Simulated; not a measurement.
# Single-point calculation, with input and output: BH2S2Cl

System: BH2S2Cl, SMILES SB(S)Cl.
Method: UKS B3LYP-D3/6-31G*.

The geometry comes from this level: PBE0-D4/def2-TZVP.

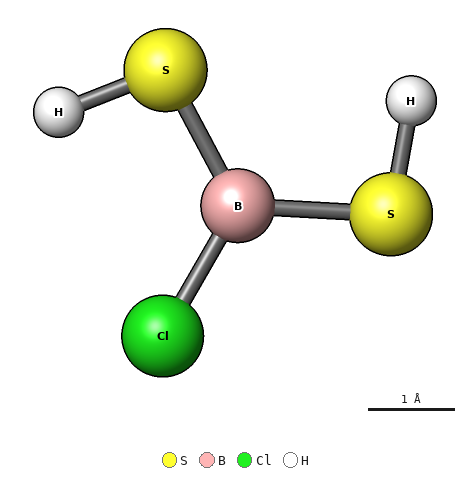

Figure 1. The structure (ball-and-stick view, seen on its broad side). Bond lengths as drawn: B–Cl 1.76 Å, B–S 1.79 to 1.80 Å and H–S 1.34 Å.

Outcome:

| quantity | value |
| --- | --- |
| outcome | refused by the program |
| hardware | 4 threads of Arm Neoverse V1, 23 GiB of memory available, shared host |

Diagnosis:

This input holds a deliberate fault: method. The program refused the input: “YAML parse error: error: line 13 column 19: hamiltonian.xc: no functional is named "B3LYP-D3" …”

Input:
```yaml
crystal:
  periodic: [false, false, false]
  atoms:
    - {symbol: S, position_ang: [-0.171343, 1.324810, -0.600054]}
    - {symbol: B, position_ang: [-0.129250, -0.364588, 0.006225]}
    - {symbol: S, position_ang: [1.125680, -0.907553, 1.168937]}
    - {symbol: Cl, position_ang: [-1.305650, -1.563576, -0.503952]}
    - {symbol: H, position_ang: [-1.247507, 1.179379, -1.389828]}
    - {symbol: H, position_ang: [1.770271, 0.267427, 1.272573]}
basis:
  gaussian: {orbitals: "6-31G*"}
magnetization: {spin_polarized: true, initial_magnetization: 0}
hamiltonian: {xc: {name: B3LYP-D3}}
accuracy: high
```

Launched with:
```bash
dft run in.yaml --threads 4 --pin off --events-out ev --progress --plain --max-ram 10444MiB
```

Output:
```
Error: YAML parse error: error: line 13 column 19: hamiltonian.xc: no functional is named "B3LYP-D3"; the names, which are not case-sensitive, are SVWN5, SPW92, PBE, PBE0, PBEsol, revPBE, revPBE0, RPBE, rPW86-PBE, HSE06, wPBEh, LC-wPBE, HISS, HF, BLYP, B3LYP, B3LYP5, BHLYP, CAM-B3LYP, r2SCAN, r2SCANh, r2SCAN0, r2SCAN50, B97, wB97, wB97X, wB97X-V, B97M-V, wB97M-V, B2PLYP, B2GP-PLYP, PBE0-DH, PBE-QIDH
  --> <input>:13:19
   |
11 |   gaussian: {orbitals: "6-31G*"}
12 | magnetization: {spin_polarized: true, initial_magnetization: 0}
13 | hamiltonian: {xc: {name: B3LYP-D3}}
   |                   ^ hamiltonian.xc: no functional is named "B3LYP-D3"; the names, which are not case-sensitive, are SVWN5, SPW92, PBE, PBE0, PBEsol, revPBE, revPBE0, RPBE, rPW86-PBE, HSE06, wPBEh, LC-wPBE, HISS, HF, BLYP, B3LYP, B3LYP5, BHLYP, CAM-B3LYP, r2SCAN, r2SCANh, r2SCAN0, r2SCAN50, B97, wB97, wB97X, wB97X-V, B97M-V, wB97M-V, B2PLYP, B2GP-PLYP, PBE0-DH, PBE-QIDH
14 | accuracy: high
   |
```

Run time: the run behind this (6 atoms in its input) lasted 0.05 s of wall time on 4 threads of Arm Neoverse V1. The machine was shared, so the time is rough. The program was a development build.
